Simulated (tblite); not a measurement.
**Geometry relaxation of Si3H6ClO**

- system: Si3H6ClO, multiplicity 2, SMILES [SiH3]O[Si]([SiH3])Cl
- method: GFN2-xTB geometry optimisation, gas phase (tblite 0.8.0)

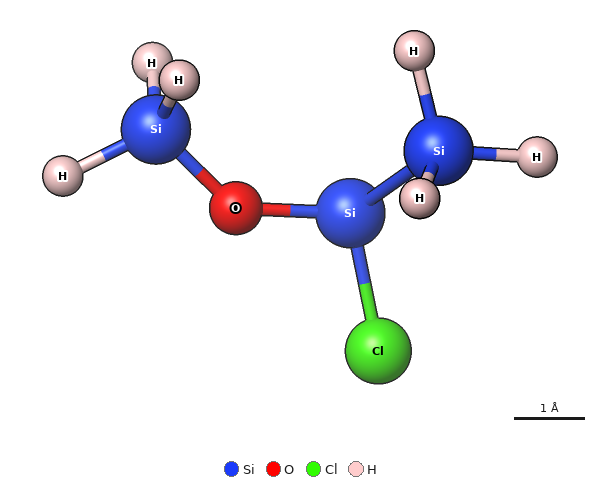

The starting structure (ball-and-stick view, seen at a tilt).

### Input file
```
{"job": {"kind": "relax", "xc": "GFN2-xTB", "basis": "xTB"}, "charge": 0, "multiplicity": 2}
Si    -0.398665    -1.265210    -0.326463
Si    -1.873739    -0.185600     1.087076
O      0.836199    -0.256821    -0.856921
Si     2.054644     0.648694    -0.220950
Cl    -1.325700    -1.912476    -2.027535
H     -2.456679     0.981797     0.427893
H     -2.922084    -1.104414     1.515226
H     -1.152148     0.308809     2.300689
H      1.476387     1.714543     0.640246
H      2.930061    -0.197607     0.583944
H      2.850972     1.273607    -1.334397
```

The first line tells a small driver script what to run in tblite; the rest is the geometry in Å.

Machine: 1 CPU thread, shared host.

Run as:
```bash
OMP_NUM_THREADS=1 python <driver script> task.json out
```

### The program's output
```
step      E/eV     max force
  0    -461.45893    0.805
  1    -461.49187    0.581
  2    -461.52494    0.390
  3    -461.53490    0.352
  4    -461.56234    0.345
  5    -461.57114    0.374
  6    -461.59368    0.272
  7    -461.59958    0.210
  8    -461.60480    0.170
  9    -461.60974    0.254
 10    -461.61812    0.312
 11    -461.62691    0.263
 12    -461.63345    0.206
 13    -461.63664    0.176
 14    -461.63893    0.171
 15    -461.64216    0.192
 16    -461.64555    0.190
 17    -461.64891    0.211
 18    -461.65229    0.175
 19    -461.65623    0.163
 20    -461.66024    0.163
 21    -461.66280    0.101
 22    -461.66389    0.100
 23    -461.66481    0.088
 24    -461.66626    0.122
 25    -461.66820    0.135
 26    -461.67013    0.122
 27    -461.67127    0.074
 28    -461.67181    0.054
 29    -461.67230    0.078
 30    -461.67307    0.093
 31    -461.67421    0.102
 32    -461.67553    0.111
 33    -461.67657    0.092
 34    -461.67724    0.081
 35    -461.67772    0.077
 36    -461.67831    0.077
 37    -461.67960    0.087
 38    -461.68124    0.096
 39    -461.68355    0.095
 40    -461.68595    0.105
 41    -461.68764    0.084
 42    -461.68768    0.231
 43    -461.68980    0.127
 44    -461.69116    0.081
 45    -461.69426    0.074
 46    -461.69532    0.058
 47    -461.69568    0.034
 48    -461.69582    0.032
 49    -461.69600    0.032
 50    -461.69628    0.035
 51    -461.69657    0.041
 52    -461.69673    0.028
 53    -461.69680    0.020
 54    -461.69684    0.021
 55    -461.69692    0.021
 56    -461.69706    0.035
 57    -461.69730    0.052
 58    -461.69764    0.055
 59    -461.69794    0.043
 60    -461.69815    0.045
 61    -461.69833    0.043
 62    -461.69856    0.043
 63    -461.69898    0.062
 64    -461.69968    0.086
 65    -461.70054    0.087
 66    -461.70135    0.072
 67    -461.70193    0.057
 68    -461.70227    0.041
 69    -461.70259    0.052
 70    -461.70308    0.066
 71    -461.70394    0.059
 72    -461.70460    0.060
 73    -461.70488    0.045
 74    -461.70517    0.037
 75    -461.70538    0.049
 76    -461.70558    0.053
 77    -461.70597    0.045
 78    -461.70629    0.031
 79    -461.70655    0.031
 80    -461.70669    0.033
 81    -461.70681    0.027
 82    -461.70692    0.024
 83    -461.70704    0.025
 84    -461.70714    0.020
 85    -461.70720    0.019
 86    -461.70723    0.014
 87    -461.70725    0.014
 88    -461.70729    0.016
 89    -461.70735    0.022
 90    -461.70741    0.022
 91    -461.70745    0.020
 92    -461.70749    0.017
 93    -461.70753    0.013
 94    -461.70757    0.013
 95    -461.70760    0.016
 96    -461.70763    0.016
 97    -461.70766    0.015
 98    -461.70771    0.015
 99    -461.70776    0.016
100    -461.70780    0.013
101    -461.70782    0.011
102    -461.70784    0.011
103    -461.70786    0.013
104    -461.70788    0.012
105    -461.70790    0.010
106    -461.70791    0.010
107    -461.70792    0.014
108    -461.70795    0.025
109    -461.70800    0.035
110    -461.70809    0.045
111    -461.70820    0.036
112    -461.70831    0.024
113    -461.70840    0.026
114    -461.70848    0.040
115    -461.70861    0.048
116    -461.70879    0.044
117    -461.70897    0.031
118    -461.70914    0.030
119    -461.70925    0.035
120    -461.70933    0.027
121    -461.70938    0.022
122    -461.70944    0.022
123    -461.70950    0.025
124    -461.70956    0.025
125    -461.70960    0.019
126    -461.70964    0.019
127    -461.70966    0.012
128    -461.70968    0.009
129    -461.70969    0.005
```

### Trajectory as extended XYZ (Å, eV, eV/Å), 9 of the 27 frames kept, from step=0 to step=129
```
11
Properties=species:S:1:pos:R:3:forces:R:3 step=0 energy=-461.45893
Si   -0.3987   -1.2652   -0.3265    0.5340   0.1590  -0.0770
Si   -1.8737   -0.1856    1.0871    0.5490   0.2670   0.1850
O     0.8362   -0.2568   -0.8569   -0.1320  -0.0430   0.6520
Si    2.0546    0.6487   -0.2209    0.0480   0.4600  -0.4470
Cl   -1.3257   -1.9125   -2.0275    0.1140   0.1250  -0.0780
H    -2.4567    0.9818    0.4279   -0.2040   0.1100   0.1060
H    -2.9221   -1.1044    1.5152   -0.0310  -0.0170  -0.0290
H    -1.1521    0.3088    2.3007   -0.2360  -0.1890  -0.4080
H     1.4764    1.7145    0.6402    0.0200  -0.3360  -0.2700
H     2.9301   -0.1976    0.5839   -0.0840  -0.1190  -0.0060
H     2.8510    1.2736   -1.3344   -0.5790  -0.4170   0.3720
11
Properties=species:S:1:pos:R:3:forces:R:3 step=15 energy=-461.64216
Si   -0.3951   -1.3203   -0.2673   -0.0040  -0.0300  -0.0380
Si   -1.8497   -0.1349    1.0503    0.0460   0.0620   0.0740
O     0.8342   -0.3171   -0.6512    0.0210  -0.0060   0.0700
Si    2.0482    0.6529   -0.1934   -0.0590  -0.0100  -0.0610
Cl   -1.1199   -1.7763   -2.1148   -0.0290  -0.0450  -0.1080
H    -2.5505    1.0526    0.5422   -0.0190   0.0100   0.0300
H    -2.8673   -1.1119    1.4295   -0.0780   0.0040   0.0760
H    -1.1009    0.3079    2.2384   -0.0810  -0.0520  -0.0780
H     1.4671    1.7219    0.6147   -0.0060   0.0420   0.0240
H     2.9377   -0.1916    0.5851    0.1610  -0.0220   0.1030
H     2.6154    1.1222   -1.4447    0.0490   0.0460  -0.0910
11
Properties=species:S:1:pos:R:3:forces:R:3 step=30 energy=-461.67307
Si   -0.4715   -1.3345   -0.2986   -0.0400  -0.0500  -0.0110
Si   -1.9096   -0.1347    1.0378   -0.0040  -0.0210  -0.0510
O     0.8741   -0.4300   -0.4467    0.0100   0.0070   0.0260
Si    2.0673    0.6328   -0.1877    0.0610   0.0490  -0.0510
Cl   -0.9939   -1.7029   -2.2470    0.0020   0.0530   0.0570
H    -2.6166    1.0862    0.6230    0.0060   0.0090  -0.0300
H    -2.9396   -1.0720    1.4836   -0.0430  -0.0410  -0.0060
H    -1.1017    0.2498    2.1954    0.0250   0.0300   0.0700
H     1.4984    1.7495    0.5708   -0.0060  -0.0310  -0.0150
H     3.0913   -0.0775    0.5729   -0.0020  -0.0060   0.0080
H     2.5212    1.0386   -1.5147   -0.0080   0.0010   0.0020
11
Properties=species:S:1:pos:R:3:forces:R:3 step=50 energy=-461.69628
Si   -0.4478   -1.3512   -0.2248   -0.0120  -0.0170  -0.0040
Si   -1.9525   -0.1799    1.0684    0.0010   0.0000   0.0010
O     0.9736   -0.5700   -0.1067    0.0040   0.0270  -0.0130
Si    2.0960    0.5964   -0.2253   -0.0010   0.0170  -0.0280
Cl   -0.8943   -1.3177   -2.2297    0.0180  -0.0020   0.0160
H    -2.5824    1.0346    0.5370   -0.0230   0.0260  -0.0030
H    -3.0322   -1.1084    1.4087   -0.0010  -0.0060  -0.0040
H    -1.2682    0.2270    2.2974   -0.0040  -0.0150   0.0170
H     1.5362    1.7721    0.4435    0.0020  -0.0040   0.0070
H     3.2549    0.0418    0.4621    0.0200  -0.0090   0.0070
H     2.3360    0.8607   -1.6418   -0.0030  -0.0170   0.0030
11
Properties=species:S:1:pos:R:3:forces:R:3 step=65 energy=-461.70054
Si   -0.4436   -1.3155   -0.1905    0.0160  -0.0220  -0.0140
Si   -1.9942   -0.1840    1.0815   -0.0470   0.0410   0.0600
O     0.9624   -0.5071   -0.0738    0.0410   0.0190   0.0210
Si    2.1323    0.6044   -0.2531   -0.0100  -0.0040  -0.0290
Cl   -0.8301   -1.3401   -2.2072   -0.0170  -0.0020   0.0190
H    -2.6214    1.0596    0.6043    0.0130  -0.0320   0.0010
H    -3.0857   -1.1318    1.3389    0.0470   0.0330  -0.0210
H    -1.3634    0.1651    2.3616   -0.0190  -0.0420  -0.0590
H     1.6147    1.8050    0.4043    0.0350   0.0090  -0.0010
H     3.3026    0.0316    0.4067   -0.0480   0.0030  -0.0020
H     2.3457    0.8182   -1.6837   -0.0110  -0.0040   0.0260
11
Properties=species:S:1:pos:R:3:forces:R:3 step=80 energy=-461.70669
Si   -0.4087   -1.2621   -0.0999   -0.0020  -0.0080  -0.0060
Si   -2.0618   -0.1993    1.1015    0.0180   0.0090  -0.0020
O     0.9539   -0.3820    0.0193   -0.0230   0.0150   0.0090
Si    2.1851    0.6261   -0.3028   -0.0110   0.0050  -0.0020
Cl   -0.7758   -1.3560   -2.1180    0.0020  -0.0020   0.0010
H    -2.6528    1.0833    0.6850    0.0160  -0.0270   0.0100
H    -3.1628   -1.1644    1.1727    0.0020   0.0200  -0.0010
H    -1.5322    0.0164    2.4511   -0.0120  -0.0020  -0.0080
H     1.8125    1.9000    0.3111   -0.0060  -0.0050   0.0070
H     3.3438   -0.0027    0.3205    0.0140  -0.0010   0.0050
H     2.3179    0.7460   -1.7516    0.0030  -0.0020  -0.0130
11
Properties=species:S:1:pos:R:3:forces:R:3 step=100 energy=-461.70780
Si   -0.4001   -1.2620   -0.0830   -0.0030  -0.0020  -0.0050
Si   -2.0649   -0.2078    1.1079    0.0050   0.0060  -0.0050
O     0.9251   -0.3256    0.0367    0.0010  -0.0070  -0.0020
Si    2.1842    0.6366   -0.3137    0.0100   0.0010   0.0080
Cl   -0.7470   -1.3899   -2.1026   -0.0020  -0.0050   0.0030
H    -2.6182    1.0944    0.7057    0.0030  -0.0050   0.0070
H    -3.1882   -1.1479    1.1314   -0.0030   0.0050  -0.0020
H    -1.5651   -0.0348    2.4741   -0.0050  -0.0010  -0.0010
H     1.8497    1.9226    0.2957   -0.0030   0.0020   0.0000
H     3.3353   -0.0162    0.3022    0.0000   0.0070  -0.0050
H     2.3084    0.7361   -1.7656   -0.0040  -0.0020   0.0010
11
Properties=species:S:1:pos:R:3:forces:R:3 step=115 energy=-461.70861
Si   -0.3939   -1.2766   -0.0698    0.0220   0.0090   0.0010
Si   -2.0544   -0.2007    1.1069    0.0060  -0.0010  -0.0040
O     0.9387   -0.3498    0.0545    0.0000  -0.0010  -0.0080
Si    2.1709    0.6418   -0.3146   -0.0420  -0.0210  -0.0080
Cl   -0.7193   -1.4285   -2.0910   -0.0060   0.0010   0.0070
H    -2.5593    1.1306    0.7413    0.0050   0.0210  -0.0060
H    -3.2134   -1.0958    1.0693    0.0040  -0.0090   0.0100
H    -1.5755   -0.0871    2.4872   -0.0150  -0.0090  -0.0020
H     1.8122    1.9228    0.2923    0.0080  -0.0030   0.0020
H     3.3444    0.0141    0.2812    0.0160   0.0030   0.0160
H     2.2688    0.7345   -1.7686    0.0020   0.0110  -0.0080
11
Properties=species:S:1:pos:R:3:forces:R:3 step=129 energy=-461.70969
Si   -0.3778   -1.3031   -0.0391   -0.0030   0.0010  -0.0010
Si   -2.0373   -0.1926    1.1070   -0.0030   0.0010   0.0030
O     0.9592   -0.3806    0.0527    0.0020  -0.0010   0.0020
Si    2.1544    0.6509   -0.3243    0.0040   0.0020   0.0010
Cl   -0.7229   -1.4964   -2.0534   -0.0010  -0.0020  -0.0020
H    -2.4474    1.1806    0.7754    0.0010  -0.0050  -0.0010
H    -3.2367   -1.0240    0.9804    0.0000   0.0020  -0.0010
H    -1.6279   -0.1669    2.5136    0.0010   0.0000   0.0020
H     1.7675    1.9186    0.2938    0.0010  -0.0010  -0.0010
H     3.3533    0.0608    0.2615   -0.0010   0.0000   0.0010
H     2.2349    0.7581   -1.7787   -0.0010   0.0010  -0.0010
```

### Key numbers

```tsv
quantity	value
outcome	converged
total energy	−461.7097 eV
wall time	2.8 s
peak memory	0.18 GiB
```

Hardware: one thread of Arm Neoverse V2. The machine was shared with other jobs.
